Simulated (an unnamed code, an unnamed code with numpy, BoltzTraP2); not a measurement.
# Li3TeCl (invented, started as antiperovskite): band edges, effective masses and transport, part 3 of 3

Aim: where do the bands of Li3TeCl (invented, started as antiperovskite) have their extrema, how heavy are electrons and holes, and what Seebeck coefficient follows?

unnamed code; DFT PBEsol, scalar-relativistic, plane waves, PAW.

So far, gap on the ground-state mesh (eV): step 2 (a first look on a coarse mesh) 2.51; step 3 (relaxing the structure, k-mesh 4×4×4) 3.36; step 5 (tight relaxation) 3.36; step 7 (effective masses) 3.36. Also hole density-of-states mass at 300 K (m_e): step 8 (Boltzmann transport at constant relaxation time) 5.28.

**10. Transport again, with the gap or the interpolation changed (continued)**

Mean of the diagonal. The Seebeck coefficient by n-type doping:

```tsv
n-type doping (cm^-3)	300 K (μV/K)	600 K (μV/K)	900 K (μV/K)
1.0e17	-587	-743	-822
1.0e18	-391	-546	-624
3.0e18	-301	-452	-530
1.0e19	-214	-353	-428
3.0e19	-	-270	-337
1.0e20	-113	-189	-243
3.0e20	-68	-123	-166
1.0e21	-32.8	-65.3	-94.5
```

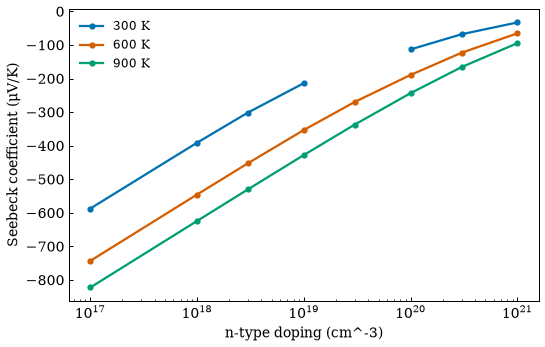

Seebeck coefficient, plotted against n-type doping.

Mean of the diagonal. Seebeck coefficient against p-type doping:

```tsv
p-type doping (cm^-3)	300 K (μV/K)	600 K (μV/K)	900 K (μV/K)
1.0e17	918	1009	1056
1.0e18	719	811	858
3.0e18	625	716	763
1.0e19	521	613	660
3.0e19	427	518	565
1.0e20	325	415	462
3.0e20	234	322	368
1.0e21	143	224	266
```

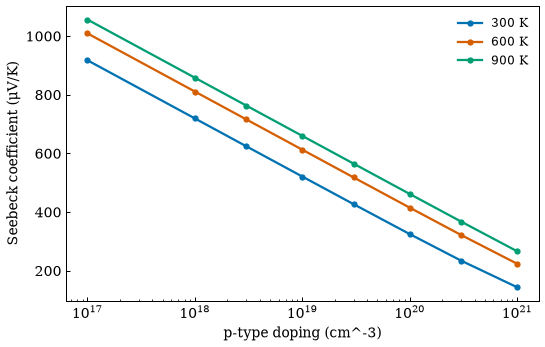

Seebeck coefficient, plotted against p-type doping.

Settings: bands on 10×10×10 points, 185 star functions (2 a point), sums on 50×50×50; no shift of the gap.

For p-type 1e18 cm⁻³ at 900 K the Seebeck coefficient goes from 858 to 858 µV/K.

**11. A request that does not fit, k-mesh 6×6×6**

In this try the input is made faulty on purpose, to show what that does.

An input tried on the way.

This step: DFT PBEsol, scalar-relativistic, plane waves, PAW (unnamed code).

Input file input.yaml:

```yaml
crystal:
  lattice:
    - [5.134346105, 0.0, 0.0]
    - [0.0, 5.134346105, 0.0]
    - [0.0, 0.0, 5.134346105]
  atoms:
    - { symbol: Cl, position: [0.0, 0.0, 0.0] }
    - { symbol: Te, position: [0.5, 0.5, 0.5] }
    - { symbol: Li, position: [0.5, 0.5, 0.0] }
    - { symbol: Li, position: [0.5, 0.0, 0.5] }
    - { symbol: Li, position: [0.0, 0.5, 0.5] }
kpoints:
  mp_grid: { grid: [6, 6, 6] }
hamiltonian:
  xc: pbesol
scf:
  occupations: { method: fermi_dirac, width: 0.05, conduction_electrons: -0.2 }
output:
  forces: true
  stress: true
  eigenvalues: true
```

Launch:

```
dft run input.yaml --threads 4 --pin off --max-ram 9216MiB --backend cpu --events-out ev --progress --plain --runs-dir out
```

Output:

```text
Error: invalid value for `scf.occupations.conduction_electrons`: must be finite and ≥ 0.01; got -0.2
```

Elapsed: 0.02 s, on 4 threads of AMD EPYC 9R45, shared host; peak memory 0.042 GiB.

The input was rejected at the start.

The program's message: “Error: invalid value for `scf.occupations.conduction_electrons`: must be finite and ≥ 0.01; got -0.2”

The fault put into the input: a negative number of excited electrons.

**12. A request that does not fit**

In this try the input is made faulty on purpose, to show what that does.

Edit input.yaml of step 11 so:

```diff
@@ -16,3 +16,3 @@
 scf:
-  occupations: { method: fermi_dirac, width: 0.05, conduction_electrons: -0.2 }
+  occupations: { method: fixed }
 output:
@@ -21 +21,5 @@
   eigenvalues: true
+phonons:
+  method: dfpt
+  qmesh: [2, 2, 2]
+  carrier_mobility: {}
```

Output:

```text
Error: invalid value for `phonons.carrier_mobility`: set with method: dfpt — the carriers' mobility is built on the displaced supercells of the finite-displacement method alone, not yet on the responses; remove carrier_mobility or use method: fd, without the keys that are dfpt's alone (method's entry in the input reference names them)
```

Elapsed: 0.02 s, on 4 threads; peak memory 0.043 GiB.

The program refused the input before any cycle.

The program's message: “Error: invalid value for `phonons.carrier_mobility`: set with method: dfpt — the carriers' mobility is built on the displaced supercells of the finite-displacement method alone, not yet on the respons …”

The fault put into the input: carrier mobility asked with linear response; it is built on displaced supercells, so the method must be fd.

**13. Outcome**

| Property | Result |
| --- | --- |
| gap | 3.359 eV, indirect |
| valence-band maximum | M |
| conduction-band minimum | Γ |
| electron masses (mₑ) | 0.366, 0.366, 0.366 |
| hole valleys | 3 |
| hole masses along [100], from the top branch down (mₑ) | 1.19, 1.19 |
| hole masses along [111], from the top branch down (mₑ) | 2.38, 0.733 |
| Seebeck coefficient at 300 K, n-type 1e19 cm⁻³ (x, y, z) | -212, -212, -212 µV/K |
| Seebeck coefficient at 300 K, p-type 1e19 cm⁻³ (x, y, z) | 522, 522, 522 µV/K |

What this shows: Li3TeCl (invented, started as antiperovskite) has an indirect gap of 3.36 eV at this level, from M to Γ, with conductivity masses of 0.37 mₑ (from the curvature) for electrons and 1.3 mₑ (thermal average) for holes. The conduction valley is nearly isotropic. A second conduction valley lies only 0.107 eV higher and fills at high doping or temperature. The valence top is 2-fold degenerate, so holes have several branches whose masses depend on direction. At 1e20 cm⁻³ and 300 K the power factor over τ is larger for holes, by a factor of 2.6; equal relaxation times are assumed, which favours heavy bands. BoltzTraP2 and the finer own interpolation differ by 2 µV/K in the median over 6 shared points, 2 at most. Between 1e17 and 1e18 cm⁻³ the Seebeck coefficient of holes falls by 198 µV/K, the (k/e) ln 10 = 198 µV/K a decade of a non-degenerate gas. At 300 K and 1e18 cm⁻³ the electrons give a Lorenz number of 2.48e-8 V²/K², against 1.86e-8 for one parabolic band: non-parabolic or further bands raise it, and so does an edge that the interpolation resolves poorly, so the value is rough. Holes in wide-gap halides tend to trap themselves and hop, and such crystals are hard to dope, so the p-type rows are formal. The order of the valleys is fragile: by their volume potentials in PBEsol the M valley drops below the Γ valley at a volume change of about -3.8 %. Semilocal functionals usually give gaps that are too small, and light masses that are too light along with them. Spin–orbit coupling is left out, which can shift and split bands of the heavier elements. The structure was built on a prototype and is not known to exist; its stability against other structures was not tested. A zone-centre mode is imaginary: this structure is unstable and would distort.

[Launcher and loader lines and one remark on files are left out of these logs.]

[Logs are printed without paths, hosts, clocks, repeated set-up lines and the standing remarks that a program may print on its own settings, such as how far it seeks lower states.]

[Hosts, paths, dates, database ids (printed as entryN), source tags and the programs' standing remarks are cut or masked in the printed files.]
